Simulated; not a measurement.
# CH6GeOS: what the fields show

Input

```
basis:
  gaussian:
    orbitals: def2-TZVPD
crystal:
  periodic: [false, false, false]
  atoms:
    - {symbol: C, position_ang: [0.572381, -0.954163, 1.263352]}
    - {symbol: Ge, position_ang: [-0.528546, 0.213521, 0.167318]}
    - {symbol: O, position_ang: [-0.085959, -0.188144, -1.521197]}
    - {symbol: S, position_ang: [-0.016817, 2.358028, 0.633081]}
    - {symbol: H, position_ang: [-1.259755, 2.818801, 0.364126]}
    - {symbol: H, position_ang: [1.629765, -0.677872, 1.141684]}
    - {symbol: H, position_ang: [0.439362, -1.997132, 0.939987]}
    - {symbol: H, position_ang: [-2.052398, 0.041250, 0.364045]}
    - {symbol: H, position_ang: [0.293719, -0.860512, 2.322595]}
    - {symbol: H, position_ang: [-0.309553, 0.517034, -2.142824]}
hamiltonian:
  xc: pbe0
output: {forces: true, orbitals: {seedname: orbitals}}
```

Launched as:

```sh
dft run input.yaml --threads 2 --pin off --max-ram 4350MiB --events-out events.jsonl --progress --plain --runs-dir runs
```

Geometry: B3LYP-D3(BJ)/def2-SVP.

These are results of an electronic-structure code, isolated molecule in a Gaussian basis; Kohn-Sham density functional theory, functional PBE0, not measurements.

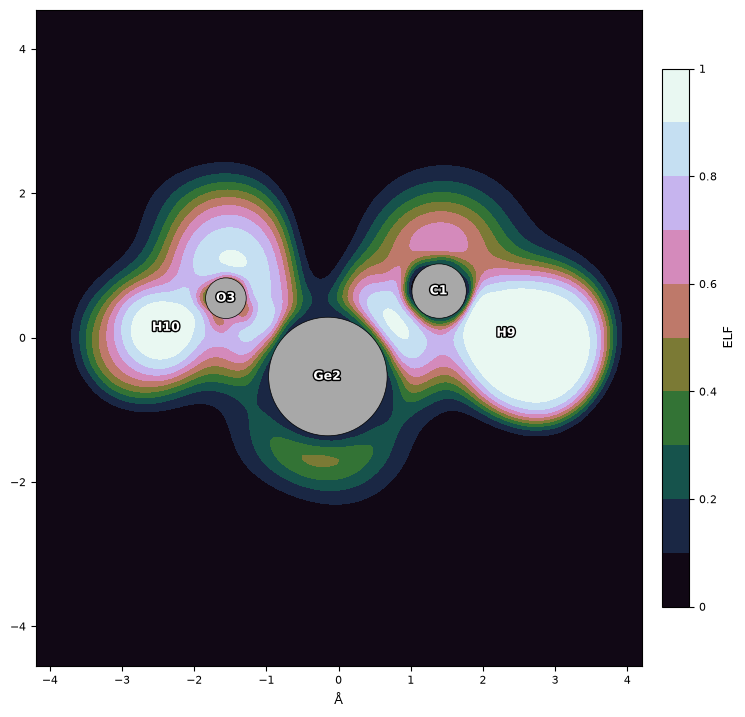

Figure 1. ELF on the plane of atoms Ge2, C1 and H9. Grey discs cover the atomic cores.

Question: What does the map show?

Answer:
- Atoms in the plane: C, Ge, O and H.
- Ge–O (1.79 Å): the ELF peaks at about 0.85 in the valence shell of O, 0.6 Å from its nucleus, and is about 0.35 at the midpoint.
- C–Ge (1.94 Å): the ELF peaks at about 0.90 between the atoms: a shared electron pair.
- O–H (0.97 Å): the ELF climbs to about 1 towards the hydrogen, as it does in any bond to H; an ordinary covalent bond to hydrogen.
- C–H (1.10 Å): the ELF climbs to about 1 towards the hydrogen (an ordinary covalent bond to hydrogen).
- The ELF also peaks beside O3, away from the bonds: lone-pair regions.

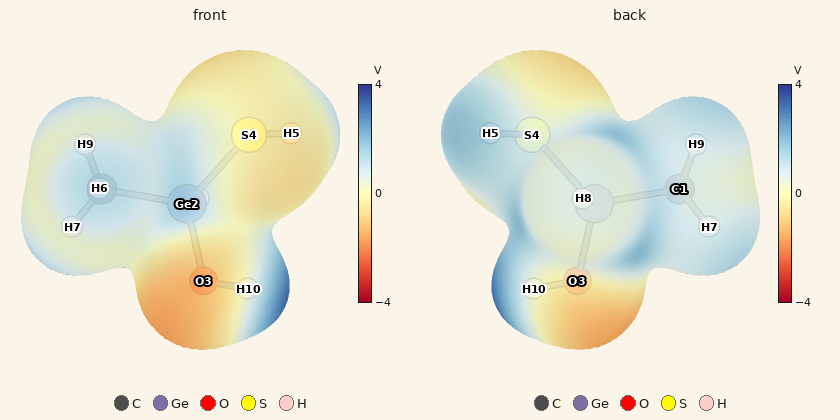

Figure 2. The electrostatic potential painted on the density surface at 0.004 e/bohr³, seen from the front and from behind; red is negative and blue positive.

Question: Where is the surface potential most negative and most positive?

Answer: The most negative region (about −1.7 V, or −39 kcal/mol for a unit charge) lies over O3, the most positive (about +3.1 V, or +71 kcal/mol for a unit charge) over H10. O3 is a likely acceptor of a hydrogen bond.

Question: What dipole moment does the calculation give?

Answer: Its dipole moment is 1.20 D.

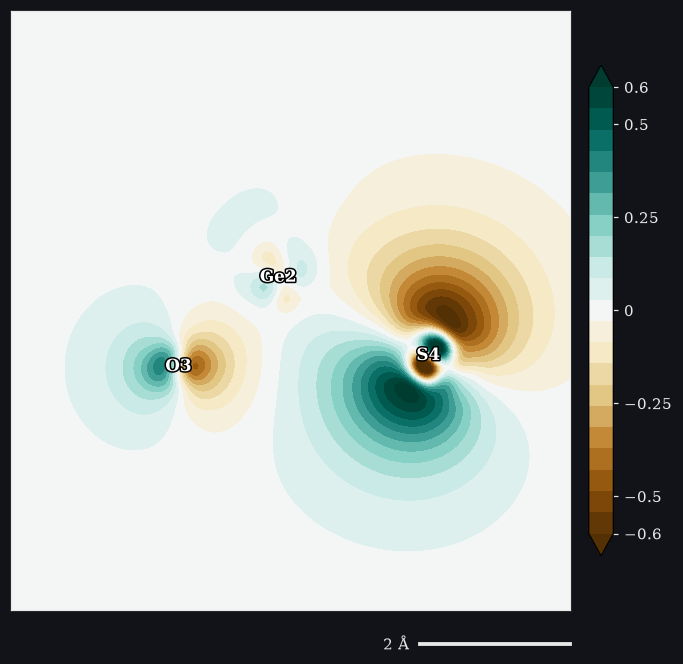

Figure 3. The HOMO on the plane of atoms O3, Ge2 and S4 (values in Å⁻³ᐟ²; the overall sign is arbitrary).

Question: What is the character of this orbital?

Answer: By Hirshfeld shares it lies mainly on S4 (about 80 %); largely a lone pair of S4. Its energy is −7.48 eV.

Timing: the run behind this (10 atoms in its input) took 11 s of wall time on 2 threads of Arm Neoverse V1. The host was shared, so the time is rough. The program was a development build.
